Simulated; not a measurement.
Input of the run:

```
crystal:
  lattice:
    - [3.1716270945, 0.0, 0.0]
    - [-1.5858135472, 2.7467096351, 0.0]
    - [0.0, 0.0, 7.2948541126]
  atoms:
    - { symbol: Zn, position: [0.3333333333, 0.6666666667, 0.6626842286] }
    - { symbol: Zn, position: [0.3333333333, 0.6666666667, 0.3373157714] }
    - { symbol: Sn, position: [0.0, 0.0, 0.0] }
    - { symbol: "N", position: [0.6666666667, 0.3333333333, 0.5] }
basis:
  ecutwfc: 420
kpoints:
  mp_grid: { grid: [18, 18, 6] }
  band_path:
    path:
      - [[0.0, 0.0, 0.0], [0.5, 0.0, 0.0], [0.33333333, 0.33333333, 0.0], [0.0, 0.0, 0.0], [0.0, 0.0, 0.5], [0.5, 0.0, 0.5], [0.33333333, 0.33333333, 0.5], [0.0, 0.0, 0.5]]
      - [[0.5, 0.0, 0.5], [0.5, 0.0, 0.0]]
      - [[0.33333333, 0.33333333, 0.5], [0.33333333, 0.33333333, 0.0]]
    npoints: 14
hamiltonian:
  xc: pbe
scf:
  occupations: { method: gaussian, width: 0.1 }
  n_extra_bands: 10
output:
  forces: true
  stress: true
  eigenvalues: true
  populations: true
  dos: { projected: true, de: 0.02, nscf_kmesh: { grid: [22, 22, 8] } }
  bader: true
  write_density: true
  write_potential: true
  elf: true
  volumetric_format: npy
```

Command:
```bash
dft run input.yaml --threads 1 --pin off --max-ram 2560MiB --backend cpu --events-out ev --progress --plain --runs-dir out
```

Predict the main features of the band structure. The path is Γ–M–K–Γ–A–L–H–A|L–M|H–K.

A metal: 4 bands cross the Fermi level along this path. Bands cross the Fermi level on Γ–M, M–K, K–Γ, Γ–A, A–L, L–H, H–A and L–M, and not on H–K. At M the nearest levels lie 0.92 eV below and 2.76 eV above the Fermi level.

The structure is an invented one, so it need not be a known or stable phase. The electron count is odd and the run has no spin polarisation, so a magnetic state may lie lower.

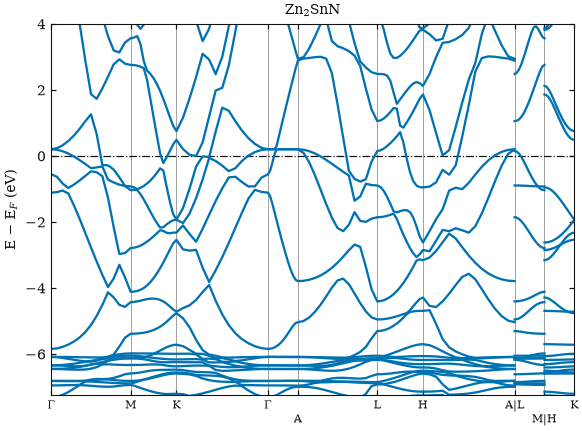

Band structure. Energies are counted from the Fermi level.

Cost: the PBE single point behind this (4 atoms in its input) took 1.9 min of wall time on one thread of Arm Neoverse V2, with a peak memory of 0.58 GiB. The host was shared, so the time is rough. The program was a development build.
